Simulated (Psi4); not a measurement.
# Excited-state calculation of ZnCl2

System: ZnCl2.
Method: TDDFT (SVWN-RPA)/6-31G*, RKS (Psi4 1.11).

The geometry was optimised with SVWN-RPA/6-31G*.

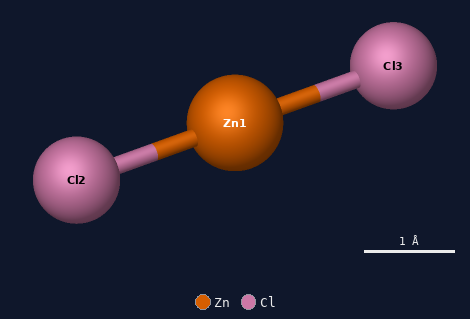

**Figure 1.** The structure (ball-and-stick view, seen at an oblique angle; atoms are numbered from 1 in the order of the input). Sticks mark near contacts.

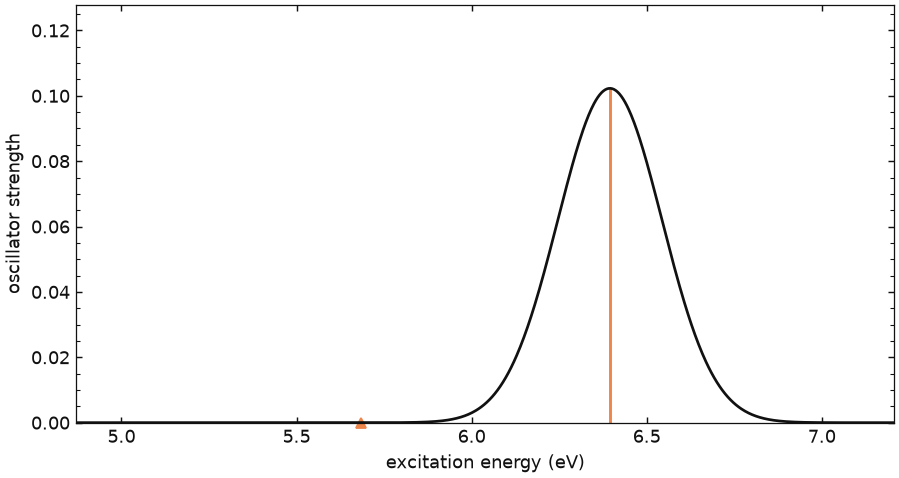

**Figure 2.** Computed excitations as sticks (degenerate states added up, dark ones marked on the axis), with a Gaussian envelope of 0.35 eV full width at half maximum, scaled to the tallest. Of the 4 states the lowest lies at 5.68 eV (f = 0.000); the strongest line is at 6.39 eV, or 194 nm (f = 0.102, summed over 2 states that lie within 0.004 eV).

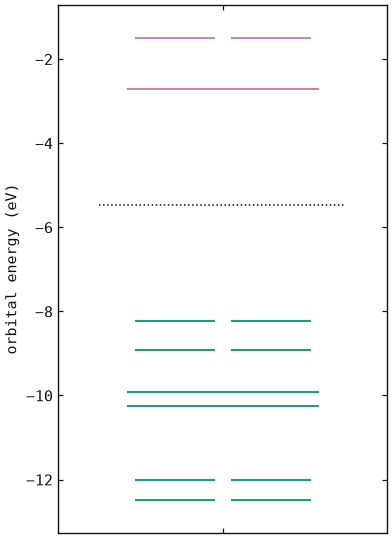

**Figure 3.** Orbital energies near the frontier; the dotted line parts filled from empty levels, and levels within 0.02 eV of each other stand side by side. Highest filled −8.24 eV, lowest empty −2.70 eV, 5.54 eV apart.

The input and output of the run follow.

## The input (job.dat)
```python
memory 1.6 GB

molecule {
  0 1
  Zn    -0.004434    -0.002555     0.000022
  Cl    -1.011643     1.745432     0.009435
  Cl     1.003020    -1.750401    -0.009392
}

set {
  basis   6-31G*
  save_jk true
}

from psi4.driver.procrouting.response.scf_response import tdscf_excitations
e, wfn = energy('svwn', return_wfn=True)
states = tdscf_excitations(wfn, states=4, tda=False)
```

Launched with:
```bash
psi4 job.dat job.out -n 1
```

## The program's output
```
Psi4 1.11 release

   => Loading Basis Set <=

    Name: 6-31G*
    Role: ORBITAL
    Keyword: BASIS

         ---------------------------------------------------------
                                   SCF
                              RKS Reference
                        1 Threads,   1525 MiB Core
         ---------------------------------------------------------

  ==> Geometry <==

    Molecular point group: c1
    Full point group: C1

    Geometry (in Angstrom), charge = 0, multiplicity = 1:

       Center              X                  Y                   Z               Mass
    ------------   -----------------  -----------------  -----------------  -----------------
         ZN          -0.000073841070    -0.000000261037     0.000000040068    63.929142010000
         CL          -0.000073841070    -0.000000261037     2.017428384873    34.968852682000
         CL           0.000208835384     0.000000738258    -2.017428458125    34.968852682000

  Running in c1 symmetry.

  Rotational constants: A = 25265890.26069  B =      0.05922  C =      0.05922 [cm^-1]
  Rotational constants: A = 757452334480.96838  B =   1775.45451  C =   1775.45450 [MHz]
  Nuclear repulsion =  305.451659360752615

  Charge       = 0
  Multiplicity = 1
  Electrons    = 64
  Nalpha       = 32
  Nbeta        = 32

  ==> Algorithm <==

  SCF Algorithm Type is DF.
  DIIS enabled.
  MOM disabled.
  Fractional occupation disabled.
  Guess Type is SAD.
  Energy threshold   = 1.00e-06
  Density threshold  = 1.00e-06
  Integral threshold = 1.00e-12

  ==> Primary Basis <==

  Basis Set: 6-31G*
    Blend: 6-31G*
    Number of shells: 28
    Number of basis functions: 77
    Number of Cartesian functions: 77
    Spherical Harmonics?: false
    Max angular momentum: 3

  ==> DFT Potential <==

   => LibXC <=

    Version 7.1.2

   => Composite Functional: SVWN <=

    Slater exchange
    Vosko, Wilk & Nusair (VWN5_RPA)

    Deriv               =              1
    GGA                 =          FALSE
    Meta                =          FALSE

    Exchange Hybrid     =          FALSE
    MP2 Hybrid          =          FALSE

   => Exchange Functionals <=

    1.0000         XC_LDA_X

   => Correlation Functionals <=

    1.0000   XC_LDA_C_VWN_RPA

   => LibXC Density Thresholds  <==

    XC_LDA_C_VWN_RPA:  1.00E-15
    XC_LDA_X:  1.00E-15

   => Molecular Quadrature <=

    Radial Scheme          =       TREUTLER
    Pruning Scheme         =           NONE
    Nuclear Scheme         =       TREUTLER

    Blocking Scheme        =         OCTREE
    BS radius alpha        =              1
    Pruning alpha          =              1
    Radial Points          =             75
    Spherical Points       =            302
    Total Points           =          64482
    Total Blocks           =            585
    Max Points             =            253
    Max Functions          =             71
    Weights Tolerance      =       1.00E-15

   => Loading Basis Set <=

    Name: (6-31G* AUX)
    Role: JKFIT
    Keyword: DF_BASIS_SCF

  ==> Integral Setup <==

  DFHelper Memory: AOs need 0.034 GiB; user supplied 1.093 GiB.
  SCF_SUBTYPE=INCORE selected. In-core MEM_DF algorithm will be used.
  Using in-core AOs.

  ==> MemDFJK: Density-Fitted J/K Matrices <==

    J tasked:                   Yes
    K tasked:                    No
    wK tasked:                   No
    Memory [MiB]:              1118
    Algorithm:                 Core
    Schwarz Cutoff:           1E-12
    Mask sparsity (%):       4.0816
    Fitting Condition:        1E-10

   => Auxiliary Basis Set <=

  Basis Set: (6-31G* AUX)
    Blend: CC-PVDZ-JKFIT + DEF2-UNIVERSAL-JKFIT
    Number of shells: 130
    Number of basis functions: 637
    Number of Cartesian functions: 637
    Spherical Harmonics?: false
    Max angular momentum: 6

  Cached 100.0% of DFT collocation blocks in 0.025 [GiB].

  Minimum eigenvalue in the overlap matrix is 1.0821574004E-03.
  Reciprocal condition number of the overlap matrix is 2.2705742835E-04.
    Using symmetric orthogonalization.

  ==> Pre-Iterations <==

  SCF Guess: Superposition of Atomic Densities via on-the-fly atomic UHF (no occupation information).

   -------------------------
    Irrep   Nso     Nmo
   -------------------------
     A         77      77
   -------------------------
    Total      77      77
   -------------------------

  ==> Iterations <==

                           Total Energy        Delta E     RMS |[F,P]|

   @DF-RKS iter SAD: -2692.72180574252616   -2.69272e+03   0.00000e+00
   @DF-RKS iter   1: -2692.21907165996072    5.02734e-01   4.53086e-02 DIIS/ADIIS
   @DF-RKS iter   2: -2643.59777951553997    4.86213e+01   1.13496e-01 ADIIS
   @DF-RKS iter   3: -2693.21122397700128   -4.96134e+01   4.17728e-02 DIIS/ADIIS
   @DF-RKS iter   4: -2694.98064046321133   -1.76942e+00   3.68841e-03 DIIS/ADIIS
   @DF-RKS iter   5: -2694.98759029524217   -6.94983e-03   2.34087e-03 DIIS/ADIIS
   @DF-RKS iter   6: -2695.00428325370240   -1.66930e-02   4.13215e-04 DIIS/ADIIS
   @DF-RKS iter   7: -2695.00480384795401   -5.20594e-04   8.83905e-05 DIIS
   @DF-RKS iter   8: -2695.00483355873712   -2.97108e-05   9.75997e-06 DIIS
   @DF-RKS iter   9: -2695.00483381317417   -2.54437e-07   2.77703e-07 DIIS
  Energy and wave function converged.

  ==> Post-Iterations <==

   Electrons on quadrature grid:
      Ntotal   =   64.0000067791 ; deviation = 6.779e-06

    Orbital Energies [Eh]
    ---------------------

    Doubly Occupied:

       1A   -345.083952     2A   -100.341121     3A   -100.341119
       4A    -41.668293     5A    -36.797535     6A    -36.794862
       7A    -36.794862     8A     -9.164454     9A     -9.164420
      10A     -7.021703    11A     -7.021689    12A     -7.015436
      13A     -7.015436    14A     -7.015398    15A     -7.015398
      16A     -4.643422    17A     -3.097073    18A     -3.091265
      19A     -3.091265    20A     -0.779491    21A     -0.763923
      22A     -0.486374    23A     -0.458659    24A     -0.458659
      25A     -0.441216    26A     -0.441216    27A     -0.376572
      28A     -0.364417    29A     -0.327763    30A     -0.327763
      31A     -0.302660    32A     -0.302660

    Virtual:

      33A     -0.099305    34A     -0.055265    35A     -0.055265
      36A      0.034830    37A      0.069675    38A      0.117015
      39A      0.117015    40A      0.259792    41A      0.349418
      42A      0.378933    43A      0.378933    44A      0.391766
      45A      0.466169    46A      0.466169    47A      0.506727
      48A      0.583064    49A      0.742257    50A      0.742257
      51A      0.777065    52A      0.777082    53A      0.778103
      54A      0.778120    55A      0.786495    56A      0.786495
      57A      0.873368    58A      1.096643    59A      1.168175
      60A      1.212872    61A      1.212872    62A      1.375824
      63A      1.878669    64A      1.878676    65A      1.934819
      66A      1.934819    67A      2.178336    68A      2.178338
      69A      2.188028    70A      2.188028    71A      2.242710
      72A      2.242710    73A      2.251898    74A      2.523895
      75A      4.123390    76A      4.210918    77A     46.987048

    Final Occupation by Irrep:
              A
    DOCC [    32 ]
    NA   [    32 ]
    NB   [    32 ]

  @DF-RKS Final Energy: -2695.00483381317417

   => Energetics <=

    Nuclear Repulsion Energy =            305.4516593607526147
    One-Electron Energy =               -4361.1576460390879220
    Two-Electron Energy =                1483.8375083297087258
    DFT Exchange-Correlation Energy =    -123.1363554645477620
    Empirical Dispersion Energy =           0.0000000000000000
    VV10 Nonlocal Energy =                  0.0000000000000000
    Total Energy =                      -2695.0048338131741730

Computation Completed

Properties will be evaluated at   0.000000,   0.000000,   0.000000 [a0]

Properties computed using the SCF density matrix

 Multipole Moments:

 ------------------------------------------------------------------------------------
     Multipole            Electronic (a.u.)      Nuclear  (a.u.)        Total (a.u.)
 ------------------------------------------------------------------------------------

 L = 1.  Multiply by 2.5417464519 to convert [e a0] to [Debye]
 Dipole X            :         -0.0003219            0.0001506           -0.0001714
 Dipole Y            :         -0.0000011            0.0000005           -0.0000006
 Dipole Z            :          0.0000004           -0.0000001            0.0000003
 Magnitude           :                                                    0.0001714

 ------------------------------------------------------------------------------------

	total time  =          1 seconds =       0.02 minutes

******************************************************************************************
**********                               WARNING                                **********
**********       The names of excited state variables changed between 1.5       **********
**********     and 1.6. For a quick solution, remove the symmetry specifier     **********
**********   from the variable name. For full details, see 'Notes on Psivars'   **********
**********                        in the documentation.                         **********
******************************************************************************************

         ---------------------------------------------------------
                         TDSCF excitation energies
         ---------------------------------------------------------

  ==> Options <==

     Residual threshold  : 1.0000e-04
     Initial guess       : denominators
     Reference           : RHF
     Solver type         : RPA (Hamiltonian)

  ==> Requested Excitations <==

      4 singlet states with A symmetry

  ==> Seeking the lowest 4 singlet states with A symmetry

                        Generalized Hamiltonian Solver

  ==> Options <==

    Max number of iterations        = 60
    Eigenvector tolerance           = 1.0000e-04
    Max number of expansion vectors = 800

  => Iterations <=
                              Max[D[value]]     Max[|R|]   # vectors
  HamiltonianSolver iter   1:   2.37335e-01  8.41977e-02     16
  HamiltonianSolver iter   2:   2.05791e-03  4.28219e-02     20
  HamiltonianSolver iter   3:   2.37627e-04  1.45041e-02     28
  HamiltonianSolver iter   4:   3.20541e-05  4.73695e-03     36
  HamiltonianSolver iter   5:   2.70648e-06  1.83789e-03     44
  HamiltonianSolver iter   6:   2.32167e-07  9.63238e-04     52
  HamiltonianSolver iter   7:   4.46452e-08  3.72100e-04     60
  HamiltonianSolver iter   8:   5.65715e-09  1.11031e-04     64
  HamiltonianSolver iter   9:   7.58340e-10  2.48410e-05     68      Converged

******************************************************************************************
**********                               WARNING                                **********
**********  Length-gauge rotatory strengths are **NOT** gauge-origin invariant  **********
******************************************************************************************

                                    Excitation Energy         Total Energy        Oscillator Strength             Rotatory Strength
     #   Sym: GS->ES (Trans)        au              eV              au          au (length)    au (velocity)    au (length)    au (velocity)
    ---- -------------------- --------------- --------------- --------------- --------------- --------------- --------------- ---------------
     1        A->A (1 A)       0.20884         5.68294        -2694.79599      0.0000          0.0000          0.0000         -0.0000
     2        A->A (1 A)       0.20884         5.68294        -2694.79599      0.0000          0.0000         -0.0000         -0.0000
     3        A->A (1 A)       0.23500         6.39479        -2694.76983      0.0511          0.0435          0.0000          0.0000
     4        A->A (1 A)       0.23500         6.39479        -2694.76983      0.0511          0.0435         -0.0000         -0.0000

Contributing excitations and de-excitations
Only contributions with abs(coeff) > 1.00e-01 will be printed:

Excited State    1 (1 A):   0.20884 au   218.17 nm f = 0.0000
  Sums of squares: Xssq =  1.000476e+00; Yssq =  4.764589e-04; Xssq - Yssq =  1.000000e+00
     31a  ->  33a    -0.999713 (99.943%)

Excited State    2 (1 A):   0.20884 au   218.17 nm f = 0.0000
  Sums of squares: Xssq =  1.000476e+00; Yssq =  4.764590e-04; Xssq - Yssq =  1.000000e+00
     32a  ->  33a    -0.999713 (99.943%)

Excited State    3 (1 A):   0.23500 au   193.88 nm f = 0.0511
  Sums of squares: Xssq =  1.000628e+00; Yssq =  6.276411e-04; Xssq - Yssq =  1.000000e+00
     29a  ->  33a    -0.997790 (99.558%)

Excited State    4 (1 A):   0.23500 au   193.88 nm f = 0.0511
  Sums of squares: Xssq =  1.000628e+00; Yssq =  6.276411e-04; Xssq - Yssq =  1.000000e+00
     30a  ->  33a    -0.997790 (99.558%)

******************************************************************************************
**********                               WARNING                                **********
**********       The names of excited state variables changed between 1.5       **********
**********     and 1.6. For a quick solution, remove the symmetry specifier     **********
**********   from the variable name. For full details, see 'Notes on Psivars'   **********
**********                        in the documentation.                         **********
******************************************************************************************

    Psi4 run time: 0:00:04.20
```

## Key numbers

| quantity | value |
| --- | --- |
| outcome | converged |
| total energy | −2695.004834 hartree |
| basis functions | 77 |
| HOMO | −8.24 eV |
| LUMO | −2.70 eV |
| dipole moment | 0.00 D |
| lowest excitation | 5.68 eV |
| hardware | 1 thread of Intel Xeon (Granite Rapids), 64 GiB of memory available, shared host |
| wall time | 5.1 s |
| peak memory | 0.29 GiB |
